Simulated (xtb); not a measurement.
**GFN2-xTB run of C3H6SeSi (SMILES C=C1C[SiH2][Se]1)**

What is the vertical ionisation energy of C3H6SeSi at GFN2-xTB? 

Program for the calculation: xtb 6.7.1.

5 further runs of the same task are left out: 5 set aside as unsound or not needed.

### 1 The structure to begin with

The species is C3H6SeSi (11 atoms), meant as a singlet with charge 0. SMILES: `C=C1C[SiH2][Se]1`. The shape comes from GFN2-xTB, which is rough for such elements, and wasn't checked as a minimum.

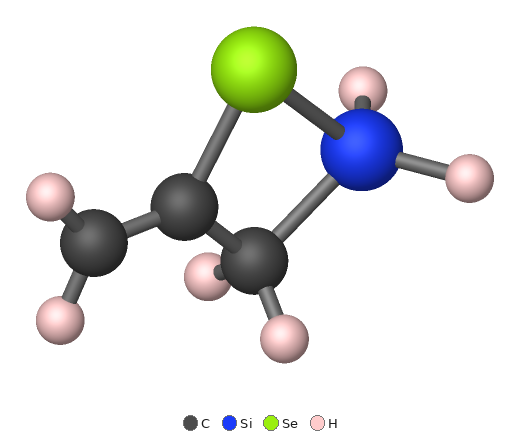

The structure, seen from a chosen angle (carbon dark grey, silicon blue, selenium green, hydrogen pink).

### 2 Energy and gradient at GFN2-xTB

mol.xyz reads:

```xyz
11

C     -0.27567000     1.23982000     1.62716000
C     -0.15368000     0.63913000     0.45946000
C      0.22803000    -0.79143000     0.17902000
Si     0.12247000    -0.71520000    -1.72388000
Se    -0.44564000     1.46813000    -1.26906000
H     -0.55743000     2.27581000     1.70728000
H     -0.09573000     0.70768000     2.54805000
H     -0.46851000    -1.48277000     0.65472000
H      1.21890000    -1.01570000     0.57615000
H      1.39254000    -0.84512000    -2.43236000
H     -0.96528000    -1.48035000    -2.32655000
```

Run with:

```console
$ xtb mol.xyz --json --grad > xtb.out
```

Standard output (excerpt; [...] marks lines left out):

```text
* xtb version 6.7.1
[...]
          :  # basis functions                  38          :
[...]
          :  # electrons                        28          :
[...]
          :  Hamiltonian                  GFN2-xTB          :
[...]
          :  net charge                          0          :
          :  unpaired electrons                  0          :
[...]
   *** convergence criteria satisfied after 14 iterations ***
[...]
         ::                     SUMMARY                     ::
         :::::::::::::::::::::::::::::::::::::::::::::::::::::
         :: total energy             -14.361907861567 Eh    ::
         :: gradient norm              0.000149171283 Eh/a0 ::
         :: HOMO-LUMO gap              3.464021949418 eV    ::
         ::.................................................::
         :: SCC energy               -14.541039682265 Eh    ::
         :: -> isotropic ES            0.021593511730 Eh    ::
         :: -> anisotropic ES          0.001350252013 Eh    ::
         :: -> anisotropic XC          0.006633228437 Eh    ::
         :: -> dispersion             -0.008320189410 Eh    ::
         :: repulsion energy           0.179131820698 Eh    ::
         :: add. restraining           0.000000000000 Eh    ::
         :: total charge               0.000000000000 e     ::
         :::::::::::::::::::::::::::::::::::::::::::::::::::::
[...]
        14        2.0000           -0.3623310              -9.8595 (HOMO)
        15                         -0.2350305              -6.3955 (LUMO)
[...]
     #   Z          covCN         q      C6AA      α(0)
     1   6 C        2.862    -0.101    30.549     9.060
     2   6 C        3.096     0.038    27.034     8.521
     3   6 C        3.797    -0.152    23.447     6.895
     4  14 Si       3.751     0.498    97.011    18.851
     5  34 Se       1.964    -0.343   247.547    27.416
     6   1 H        0.926     0.052     2.291     2.367
     7   1 H        0.926     0.042     2.424     2.435
     8   1 H        0.924     0.038     2.469     2.457
     9   1 H        0.924     0.039     2.465     2.455
    10   1 H        0.919    -0.056     4.232     3.217
    11   1 H        0.919    -0.055     4.227     3.215
[...]
     #   Z sym  total        # sym  WBO       # sym  WBO       # sym  WBO
 ---------------------------------------------------------------------------
     1   6 C    3.990 --     2 C    1.907     6 H    0.965     7 H    0.962
     2   6 C    3.967 --     1 C    1.907     5 Se   1.051     3 C    1.021
     3   6 C    3.984 --     2 C    1.021     8 H    0.968     9 H    0.968
                             4 Si   0.892
     4  14 Si   3.617 --     5 Se   0.975     3 C    0.892    11 H    0.866
                            10 H    0.866
     5  34 Se   2.309 --     2 C    1.051     4 Si   0.975
     6   1 H    0.997 --     1 C    0.965
     7   1 H    0.998 --     1 C    0.962
     8   1 H    0.999 --     3 C    0.968
     9   1 H    0.998 --     3 C    0.968
    10   1 H    0.997 --     4 Si   0.866
    11   1 H    0.997 --     4 Si   0.866
[...]
molecular dipole:
                 x           y           z       tot (Debye)
 q only:        0.328      -1.246      -0.172
   full:        0.343      -1.257       0.125       3.328
molecular quadrupole (traceless):
[...]
          | TOTAL ENERGY              -14.361907861567 Eh   |
          | GRADIENT NORM               0.000149171283 Eh/α |
          | HOMO-LUMO GAP               3.464021949418 eV   |
           -------------------------------------------------
[...]
```

Standard error:

```text
normal termination of xtb
```

Run time: 0.048 s. Hardware: 1 thread of Intel Xeon Platinum 8488C (Sapphire Rapids), shared host.

### 3 The doublet cation, same level

struc.xyz reads:

```xyz
11

C     -0.27567000     1.23982000     1.62716000
C     -0.15368000     0.63913000     0.45946000
C      0.22803000    -0.79143000     0.17902000
Si     0.12247000    -0.71520000    -1.72388000
Se    -0.44564000     1.46813000    -1.26906000
H     -0.55743000     2.27581000     1.70728000
H     -0.09573000     0.70768000     2.54805000
H     -0.46851000    -1.48277000     0.65472000
H      1.21890000    -1.01570000     0.57615000
H      1.39254000    -0.84512000    -2.43236000
H     -0.96528000    -1.48035000    -2.32655000
```

Run with:

```console
$ xtb --gfn 2 --grad --chrg 1 --uhf 1 -P 1 -- struc.xyz > struc.out
```

Standard output (excerpt; [...] marks lines left out):

```text
* xtb version 6.7.1
[...]
          :  # basis functions                  38          :
[...]
          :  # electrons                        27          :
[...]
          :  Hamiltonian                  GFN2-xTB          :
[...]
          :  net charge                          1          :
          :  unpaired electrons                  1          :
[...]
   *** convergence criteria satisfied after 15 iterations ***
[...]
         ::                     SUMMARY                     ::
         :::::::::::::::::::::::::::::::::::::::::::::::::::::
         :: total energy             -13.897327113437 Eh    ::
         :: gradient norm              0.047171587515 Eh/a0 ::
         :: HOMO-LUMO gap              4.125797084670 eV    ::
         ::.................................................::
         :: SCC energy               -14.076458934135 Eh    ::
         :: -> isotropic ES            0.103798611909 Eh    ::
         :: -> anisotropic ES         -0.009574693848 Eh    ::
         :: -> anisotropic XC          0.006877434468 Eh    ::
         :: -> dispersion             -0.007375204854 Eh    ::
         :: repulsion energy           0.179131820698 Eh    ::
         :: add. restraining           0.000000000000 Eh    ::
         :: total charge               1.000000000008 e     ::
         :::::::::::::::::::::::::::::::::::::::::::::::::::::
[...]
        14        1.0003           -0.5683098             -15.4645 (HOMO)
        15                         -0.4166895             -11.3387 (LUMO)
[...]
molecular dipole:
                 x           y           z       tot (Debye)
 q only:       -0.079       0.094      -1.297
   full:       -0.137       0.326      -1.183       3.139
molecular quadrupole (traceless):
[...]
          | TOTAL ENERGY              -13.897327113437 Eh   |
          | GRADIENT NORM               0.047171587515 Eh/α |
          | HOMO-LUMO GAP               4.125797084670 eV   |
           -------------------------------------------------
[...]
```

Standard error:

```text
normal termination of xtb
```

It took 0.052 s on 1 thread of Intel Xeon Platinum 8488C (Sapphire Rapids), shared host.

### 4 What came out

At GFN2-xTB:

| quantity | value |
| --- | --- |
| singlet C3H6SeSi: total energy | -14.36191 Eh |
| singlet C3H6SeSi: dipole moment | 3.33 D |
| singlet C3H6SeSi: HOMO energy | -9.86 eV |
| singlet C3H6SeSi: LUMO energy | -6.40 eV |
| singlet C3H6SeSi: HOMO–LUMO gap | 3.46 eV |
| singlet C3H6SeSi: dispersion energy | -21.84 kJ/mol |
| singlet C3H6SeSi: largest force on an atom | 0.005 eV/Å |
| singlet C3H6SeSi: mean polarisability (D4 model) | 86.9 bohr³ |
| doublet cation: total energy | -13.89733 Eh |
| doublet cation: HOMO energy (partly filled) | -15.46 eV |
| doublet cation: LUMO energy | -11.34 eV |
| doublet cation: dispersion energy | -19.36 kJ/mol |
| doublet cation: largest force on an atom | 1.564 eV/Å |
| doublet cation: mean polarisability (D4 model) | 82.9 bohr³ |
| vertical ionisation energy (to the doublet cation) | 12.642 eV |

In words: Removing an electron at fixed nuclei costs 12.64 eV (292 kcal/mol). xTB total energies overstate such differences by several eV unless an empirical shift is taken off; none is applied here.
